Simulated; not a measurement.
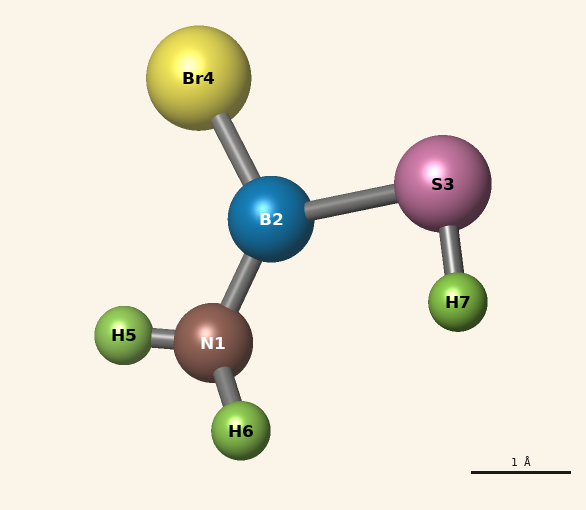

The picture comes from a calculation with the program.

The view is orthographic, and the bar gives the scale. Geometry: atoms displaced at random (about 0.12 Å) from a stationary point of PBE0-D4.

Reconstruct the coordinates (Å) as seen: x to the right, y up, z towards the viewer, origin at the mean of the atomic positions.

```xyz
7
BBrH3NS
N   -0.66  -0.73  -0.32
B   -0.07   0.52  -0.21
S    1.66   0.87   0.60
Br  -0.81   1.94  -1.04
H   -1.56  -0.66  -0.39
H   -0.38  -1.62   0.35
H    1.81  -0.32   1.00
```

The PBE-D4/def2-TZVPP run behind this (7 atoms in its input) took 0.9 s (wall time) on 4 threads (processor not recorded). The program was a development build.
